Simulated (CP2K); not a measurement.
# Near-edge X-ray absorption of 2-chlorothiophene by TDDFT, part 2 of 2

Where do the core excitations of 2-chlorothiophene lie (S L₂,₃ edge), and which settings decide that?

CP2K 2026.2; core excitations of 2-chlorothiophene by linear-response TDDFT with core-valence separation.

So far. Step 2 (Relaxing the start structure): The optimisation converged. Bond lengths (Å): Cl1–C2 1.721, C2–C3 1.377, C2–S6 1.729, C3–C4 1.424, C4–C5 1.376, C5–S6 1.721, C–H 1.085 to 1.088. Step 4 (GW2X correction, S L₂,₃ edge): The lowest line over the strength cut lies at 166.39 eV, against 163.69 eV (PBEh(45%), aug-pc-1).

### 5. Another functional, S L₂,₃ edge

Level of this step: core excitations by linear-response TDDFT with core-valence separation, all-electron GAPW, PBE0, spin-orbit coupling (CP2K).

Changed: functional from PBEh(45%) to PBE0.

run.inp

```
&GLOBAL
  PROJECT mol
  RUN_TYPE ENERGY
  PRINT_LEVEL LOW
  PREFERRED_DIAG_LIBRARY SCALAPACK
&END GLOBAL
&FORCE_EVAL
  &DFT
    BASIS_SET_FILE_NAME EMSL_BASIS_SETS
    POTENTIAL_FILE_NAME POTENTIAL
    AUTO_BASIS RI_XAS MEDIUM
    CHARGE 0
    &MGRID
      CUTOFF 300
      REL_CUTOFF 50
      NGRIDS 5
    &END MGRID
    &QS
      METHOD GAPW
    &END QS
    &POISSON
      PERIODIC NONE
      PSOLVER WAVELET
    &END POISSON
    &SCF
      SCF_GUESS ATOMIC
      EPS_SCF 1.0E-07
      MAX_SCF 60
    &END SCF
    &RELATIVISTIC
      METHOD ZORA
      ZORA_TYPE MP
      TRANSFORMATION ATOM
    &END RELATIVISTIC
    &XC
      &XC_FUNCTIONAL
        &HYB_GGA_XC_PBEH
        &END HYB_GGA_XC_PBEH
      &END XC_FUNCTIONAL
      &HF
        FRACTION 0.25
        &MEMORY
          MAX_MEMORY 4800
        &END MEMORY
      &END HF
    &END XC
    &XAS_TDP
      &DONOR_STATES
        DEFINE_EXCITED BY_INDEX
        ATOM_LIST 6
        STATE_TYPES 2p
        N_SEARCH 14
        LOCALIZE
      &END DONOR_STATES
      TAMM_DANCOFF T
      N_EXCITED 16
      EXCITATIONS RCS_SINGLET
      EXCITATIONS RCS_TRIPLET
      SOC
      GRID S 150 200
      &KERNEL
        RI_REGION 3
        &XC_FUNCTIONAL
          &HYB_GGA_XC_PBEH
          &END HYB_GGA_XC_PBEH
        &END XC_FUNCTIONAL
        &EXACT_EXCHANGE
          FRACTION 0.25
        &END EXACT_EXCHANGE
      &END KERNEL
    &END XAS_TDP
    &LOCALIZE
    &END LOCALIZE
  &END DFT
  &SUBSYS
    &CELL
      ABC 14 14 14
      PERIODIC NONE
    &END CELL
    &TOPOLOGY
      &CENTER_COORDINATES
      &END CENTER_COORDINATES
    &END TOPOLOGY
    &COORD
      Cl    2.907873    0.710720   -0.100494
      C     1.212222    0.426116   -0.026509
      C     0.565937   -0.786328   -0.111374
      C    -0.846805   -0.636229   -0.013815
      C    -1.239743    0.673222    0.141397
      S     0.108396    1.742724    0.170460
      H     1.084958   -1.732344   -0.240076
      H    -1.547270   -1.467361   -0.058572
      H    -2.245568    1.069480    0.238983
    &END COORD
    &KIND Cl
      BASIS_SET aug-pc-1
      POTENTIAL ALL
    &END KIND
    &KIND C
      BASIS_SET aug-pc-1
      POTENTIAL ALL
    &END KIND
    &KIND S
      BASIS_SET aug-pc-1
      POTENTIAL ALL
    &END KIND
    &KIND H
      BASIS_SET aug-pc-1
      POTENTIAL ALL
    &END KIND
  &END SUBSYS
&END FORCE_EVAL
```

On the command line:

```sh
> OMP_NUM_THREADS=2 cp2k.psmp -i run.inp -o run.out
```

Numbers of over 12 decimals in the logs are rounded to 6 here.

Log:

```text
 [... SCF ...]
 Total energy:                                             -1015.766574
 [...]
  # Start of calculations for donor state of type 2p for atom   6 of kind S
    The following localized MO(s) have been associated with the donor state(s)
    based on the overlap with the components of a minimal STO basis:
                                             Spin   MO index     overlap(sum)
                                                1         12          1.25435
[...]
1        14      1.000
    Calculations done:
    First singlet XAS excitation energy (eV):                160.069967
    First triplet XAS excitation energy (eV):                159.810466
    First SOC XAS excitation energy (eV):                    159.488894
  !===========================================================================!
  !     End of TDDFPT driven X-rays absorption spectroscopy calculations      !
  !===========================================================================!
 ENERGY| Total FORCE_EVAL ( QS ) energy [hartree]          -1015.766574
```

The job ended after 99 s (2 threads of Arm Neoverse V2, shared host; peak memory 2.1 GiB).

The lowest line over the strength cut lies at 159.69 eV, against 163.69 eV (PBEh(45%), aug-pc-1).

### 6. GW2X on another functional, S L₂,₃ edge

Changed: functional from PBEh(45%) to PBE0 and GW2X switched on. The orbitals of the earlier run with this functional and basis are copied in, so most of the SCF is skipped.

run.inp

```
&GLOBAL
  PROJECT mol
  RUN_TYPE ENERGY
  PRINT_LEVEL LOW
  PREFERRED_DIAG_LIBRARY SCALAPACK
&END GLOBAL
&FORCE_EVAL
  &DFT
    BASIS_SET_FILE_NAME EMSL_BASIS_SETS
    POTENTIAL_FILE_NAME POTENTIAL
    AUTO_BASIS RI_XAS MEDIUM
    CHARGE 0
    &MGRID
      CUTOFF 300
      REL_CUTOFF 50
      NGRIDS 5
    &END MGRID
    &QS
      METHOD GAPW
    &END QS
    &POISSON
      PERIODIC NONE
      PSOLVER WAVELET
    &END POISSON
    &SCF
      SCF_GUESS RESTART
      EPS_SCF 1.0E-07
      MAX_SCF 60
    &END SCF
    &RELATIVISTIC
      METHOD ZORA
      ZORA_TYPE MP
      TRANSFORMATION ATOM
    &END RELATIVISTIC
    &XC
      &XC_FUNCTIONAL
        &HYB_GGA_XC_PBEH
        &END HYB_GGA_XC_PBEH
      &END XC_FUNCTIONAL
      &HF
        FRACTION 0.25
        &MEMORY
          MAX_MEMORY 4800
        &END MEMORY
      &END HF
    &END XC
    &XAS_TDP
      &DONOR_STATES
        DEFINE_EXCITED BY_INDEX
        ATOM_LIST 6
        STATE_TYPES 2p
        N_SEARCH 14
        LOCALIZE
      &END DONOR_STATES
      TAMM_DANCOFF T
      N_EXCITED 16
      EXCITATIONS RCS_SINGLET
      EXCITATIONS RCS_TRIPLET
      SOC
      GRID S 150 200
      &KERNEL
        RI_REGION 3
        &XC_FUNCTIONAL
          &HYB_GGA_XC_PBEH
          &END HYB_GGA_XC_PBEH
        &END XC_FUNCTIONAL
        &EXACT_EXCHANGE
          FRACTION 0.25
        &END EXACT_EXCHANGE
      &END KERNEL
      &GW2X
      &END GW2X
    &END XAS_TDP
    &LOCALIZE
    &END LOCALIZE
  &END DFT
  &SUBSYS
    &CELL
      ABC 14 14 14
      PERIODIC NONE
    &END CELL
    &TOPOLOGY
      &CENTER_COORDINATES
      &END CENTER_COORDINATES
    &END TOPOLOGY
    &COORD
      Cl    2.907873    0.710720   -0.100494
      C     1.212222    0.426116   -0.026509
      C     0.565937   -0.786328   -0.111374
      C    -0.846805   -0.636229   -0.013815
      C    -1.239743    0.673222    0.141397
      S     0.108396    1.742724    0.170460
      H     1.084958   -1.732344   -0.240076
      H    -1.547270   -1.467361   -0.058572
      H    -2.245568    1.069480    0.238983
    &END COORD
    &KIND Cl
      BASIS_SET aug-pc-1
      POTENTIAL ALL
    &END KIND
    &KIND C
      BASIS_SET aug-pc-1
      POTENTIAL ALL
    &END KIND
    &KIND S
      BASIS_SET aug-pc-1
      POTENTIAL ALL
    &END KIND
    &KIND H
      BASIS_SET aug-pc-1
      POTENTIAL ALL
    &END KIND
  &END SUBSYS
&END FORCE_EVAL
```

Log:

```text
 [... SCF ...]
 Total energy:                                             -1015.766574
 [...]
  # Start of calculations for donor state of type 2p for atom   6 of kind S
    The following localized MO(s) have been associated with the donor state(s)
    based on the overlap with the components of a minimal STO basis:
                                             Spin   MO index     overlap(sum)
                                                1         12          1.25435
[...]
First SOC XAS excitation energy (eV):                    167.501747
    Ionization potentials for XPS (GW2X + SOC):              171.798154
                                                             170.753762
                                                             170.626451
  !===========================================================================!
  !     End of TDDFPT driven X-rays absorption spectroscopy calculations      !
  !===========================================================================!
 ENERGY| Total FORCE_EVAL ( QS ) energy [hartree]          -1013.793524
```

Wall time 32 s (2 threads); peak memory 2.1 GiB; 51 s of CPU time.

The closing ENERGY line (-1013.794 Ha) differs from the SCF total energy (-1015.767 Ha); it is printed after the GW2X step and isn't used here.

The lowest line over the strength cut lies at 167.68 eV, against 163.69 eV (PBEh(45%), aug-pc-1).

Core ionisation energies at this level: S6 170.63/170.75/171.80 eV; the 2p½ level lies 1.11 eV above the 2p3/2 pair.

### 7. Another basis, S L₂,₃ edge

Changed: basis from aug-pc-1 to pc-2.

run.inp

```
&GLOBAL
  PROJECT mol
  RUN_TYPE ENERGY
  PRINT_LEVEL LOW
  PREFERRED_DIAG_LIBRARY SCALAPACK
&END GLOBAL
&FORCE_EVAL
  &DFT
    BASIS_SET_FILE_NAME EMSL_BASIS_SETS
    POTENTIAL_FILE_NAME POTENTIAL
    AUTO_BASIS RI_XAS MEDIUM
    CHARGE 0
    &MGRID
      CUTOFF 300
      REL_CUTOFF 50
      NGRIDS 5
    &END MGRID
    &QS
      METHOD GAPW
    &END QS
    &POISSON
      PERIODIC NONE
      PSOLVER WAVELET
    &END POISSON
    &SCF
      SCF_GUESS ATOMIC
      EPS_SCF 1.0E-07
      MAX_SCF 60
    &END SCF
    &RELATIVISTIC
      METHOD ZORA
      ZORA_TYPE MP
      TRANSFORMATION ATOM
    &END RELATIVISTIC
    &XC
      &XC_FUNCTIONAL
        &HYB_GGA_XC_PBEH
          _BETA 0.45
        &END HYB_GGA_XC_PBEH
      &END XC_FUNCTIONAL
      &HF
        FRACTION 0.45
        &MEMORY
          MAX_MEMORY 4800
        &END MEMORY
      &END HF
    &END XC
    &XAS_TDP
      &DONOR_STATES
        DEFINE_EXCITED BY_INDEX
        ATOM_LIST 6
        STATE_TYPES 2p
        N_SEARCH 14
        LOCALIZE
      &END DONOR_STATES
      TAMM_DANCOFF T
      N_EXCITED 16
      EXCITATIONS RCS_SINGLET
      EXCITATIONS RCS_TRIPLET
      SOC
      GRID S 150 200
      &KERNEL
        RI_REGION 3
        &XC_FUNCTIONAL
          &HYB_GGA_XC_PBEH
            _BETA 0.45
          &END HYB_GGA_XC_PBEH
        &END XC_FUNCTIONAL
        &EXACT_EXCHANGE
          FRACTION 0.45
        &END EXACT_EXCHANGE
      &END KERNEL
    &END XAS_TDP
    &LOCALIZE
    &END LOCALIZE
  &END DFT
  &SUBSYS
    &CELL
      ABC 14 14 14
      PERIODIC NONE
    &END CELL
    &TOPOLOGY
      &CENTER_COORDINATES
      &END CENTER_COORDINATES
    &END TOPOLOGY
    &COORD
      Cl    2.907873    0.710720   -0.100494
      C     1.212222    0.426116   -0.026509
      C     0.565937   -0.786328   -0.111374
      C    -0.846805   -0.636229   -0.013815
      C    -1.239743    0.673222    0.141397
      S     0.108396    1.742724    0.170460
      H     1.084958   -1.732344   -0.240076
      H    -1.547270   -1.467361   -0.058572
      H    -2.245568    1.069480    0.238983
    &END COORD
    &KIND Cl
      BASIS_SET pc-2
      POTENTIAL ALL
    &END KIND
    &KIND C
      BASIS_SET pc-2
      POTENTIAL ALL
    &END KIND
    &KIND S
      BASIS_SET pc-2
      POTENTIAL ALL
    &END KIND
    &KIND H
      BASIS_SET pc-2
      POTENTIAL ALL
    &END KIND
  &END SUBSYS
&END FORCE_EVAL
```

Log:

```text
 [... SCF ...]
 Total energy:                                             -1015.872695
 [...]
  # Start of calculations for donor state of type 2p for atom   6 of kind S
    The following localized MO(s) have been associated with the donor state(s)
    based on the overlap with the components of a minimal STO basis:
                                             Spin   MO index     overlap(sum)
                                                1         12          1.25220
[...]
1        14      1.000
    Calculations done:
    First singlet XAS excitation energy (eV):                163.954446
    First triplet XAS excitation energy (eV):                163.607275
    First SOC XAS excitation energy (eV):                    163.275893
  !===========================================================================!
  !     End of TDDFPT driven X-rays absorption spectroscopy calculations      !
  !===========================================================================!
 ENERGY| Total FORCE_EVAL ( QS ) energy [hartree]          -1015.872695
```

It took 1.8 min on 2 threads; peak memory 2.9 GiB; 2.9 min of CPU time.

The lowest line over the strength cut lies at 163.51 eV, against 163.69 eV (PBEh(45%), aug-pc-1).

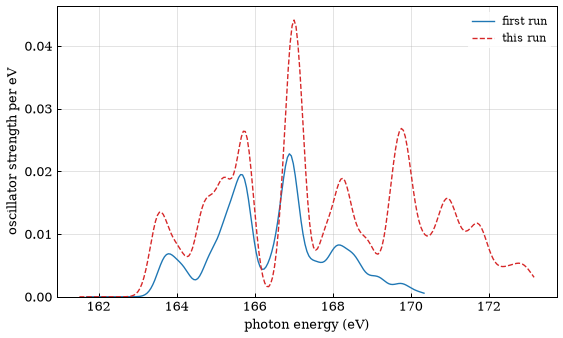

This run beside the first.

### 8. A changed run, S L₂,₃ edge

In this try the input is made faulty on purpose, to show what that does.

run.inp

```
&GLOBAL
  PROJECT mol
  RUN_TYPE ENERGY
  PRINT_LEVEL LOW
  PREFERRED_DIAG_LIBRARY SCALAPACK
&END GLOBAL
&FORCE_EVAL
  &DFT
    BASIS_SET_FILE_NAME EMSL_BASIS_SETS
    POTENTIAL_FILE_NAME POTENTIAL
    AUTO_BASIS RI_XAS MEDIUM
    CHARGE 0
    &MGRID
      CUTOFF 300
      REL_CUTOFF 50
      NGRIDS 5
    &END MGRID
    &QS
      METHOD GAPW
    &END QS
    &POISSON
      PERIODIC NONE
      PSOLVER WAVELET
    &END POISSON
    &SCF
      SCF_GUESS RESTART
      EPS_SCF 1.0E-07
      MAX_SCF 60
    &END SCF
    &RELATIVISTIC
      METHOD ZORA
      ZORA_TYPE MP
      TRANSFORMATION ATOM
    &END RELATIVISTIC
    &XC
      &XC_FUNCTIONAL
        &HYB_GGA_XC_PBEH
          _BETA 0.45
        &END HYB_GGA_XC_PBEH
      &END XC_FUNCTIONAL
      &HF
        FRACTION 0.45
        &MEMORY
          MAX_MEMORY 4800
        &END MEMORY
      &END HF
    &END XC
    &XAS_TDP
      &DONOR_STATES
        DEFINE_EXCITED BY_INDEX
        ATOM_LIST 6
        STATE_TYPES 2p
        N_SEARCH 14
        LOCALIZE
      &END DONOR_STATES
      TAMM_DANCOFF T
      N_EXCITED 2
      EXCITATIONS RCS_SINGLET
      EXCITATIONS RCS_TRIPLET
      SOC
      GRID S 150 200
      &KERNEL
        RI_REGION 3
        &XC_FUNCTIONAL
          &HYB_GGA_XC_PBEH
            _BETA 0.45
          &END HYB_GGA_XC_PBEH
        &END XC_FUNCTIONAL
        &EXACT_EXCHANGE
          FRACTION 0.45
        &END EXACT_EXCHANGE
      &END KERNEL
    &END XAS_TDP
    &LOCALIZE
    &END LOCALIZE
  &END DFT
  &SUBSYS
    &CELL
      ABC 14 14 14
      PERIODIC NONE
    &END CELL
    &TOPOLOGY
      &CENTER_COORDINATES
      &END CENTER_COORDINATES
    &END TOPOLOGY
    &COORD
      Cl    2.907873    0.710720   -0.100494
      C     1.212222    0.426116   -0.026509
      C     0.565937   -0.786328   -0.111374
      C    -0.846805   -0.636229   -0.013815
      C    -1.239743    0.673222    0.141397
      S     0.108396    1.742724    0.170460
      H     1.084958   -1.732344   -0.240076
      H    -1.547270   -1.467361   -0.058572
      H    -2.245568    1.069480    0.238983
    &END COORD
    &KIND Cl
      BASIS_SET aug-pc-1
      POTENTIAL ALL
    &END KIND
    &KIND C
      BASIS_SET aug-pc-1
      POTENTIAL ALL
    &END KIND
    &KIND S
      BASIS_SET aug-pc-1
      POTENTIAL ALL
    &END KIND
    &KIND H
      BASIS_SET aug-pc-1
      POTENTIAL ALL
    &END KIND
  &END SUBSYS
&END FORCE_EVAL
```

Log:

```text
 [... SCF ...]
 Total energy:                                             -1015.825582
 [...]
  # Start of calculations for donor state of type 2p for atom   6 of kind S
    The following localized MO(s) have been associated with the donor state(s)
    based on the overlap with the components of a minimal STO basis:
                                             Spin   MO index     overlap(sum)
                                                1         12          1.25550
[...]
1        14      1.000
    Calculations done:
    First singlet XAS excitation energy (eV):                164.122460
    First triplet XAS excitation energy (eV):                163.837336
    First SOC XAS excitation energy (eV):                    163.506348
  !===========================================================================!
  !     End of TDDFPT driven X-rays absorption spectroscopy calculations      !
  !===========================================================================!
 ENERGY| Total FORCE_EVAL ( QS ) energy [hartree]          -1015.825582
```

Run time: 25 s. Hardware: 2 threads; peak memory 2.1 GiB; 39 s of CPU time.

The input has a fault: far too few excited states. The lowest line over the strength cut lies at 163.69 eV, against 163.69 eV (PBEh(45%), aug-pc-1).

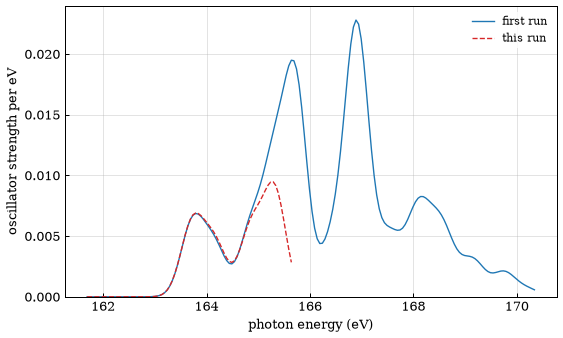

This run beside the first.

### 9. The S L₂,₃ edge level by level

| level | exact exchange (%) | S6 (eV) |
| --- | --- | --- |
| PBE0 | 25 | 160.1 |
| PBEh(45%) | 45 | 163.8 |
| PBE0 + GW2X | 25 | 168.1 |
| PBEh(45%) + GW2X | 45 | 166.5 |

First maxima of the broadened partial spectra.

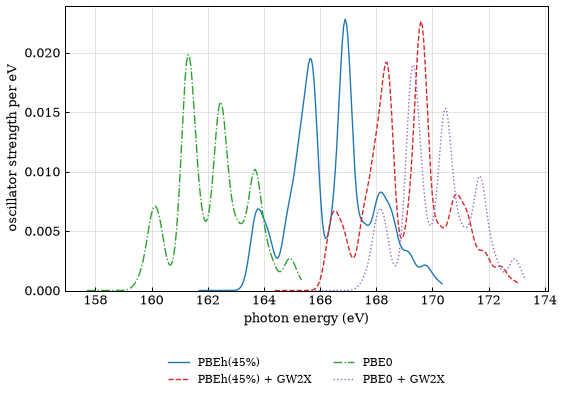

The spectrum at each level.

### 10. Summary of results

- S L₂,₃ edge, leading lines, PBEh(45%) + GW2X: S6 168.00 eV

**Reading.** Lines are vertical, at one geometry, with no vibrational structure. GW2X ionisation energies and lines can be off by 1 to 2 eV either way, and a good line position may hide errors that cancel. Rydberg lines, and the discretised continuum above threshold, depend on the basis and the box.

[Banner, clock and machine lines of the logs are left out without a mark of their own.]

[Logs are printed without paths, hosts, clocks, repeated set-up lines and the standing remarks that a program may print on its own settings, such as how far it seeks lower states.]

[Hosts, paths, dates, database ids (printed as entryN), source tags and the programs' standing remarks are cut or masked in the printed files.]
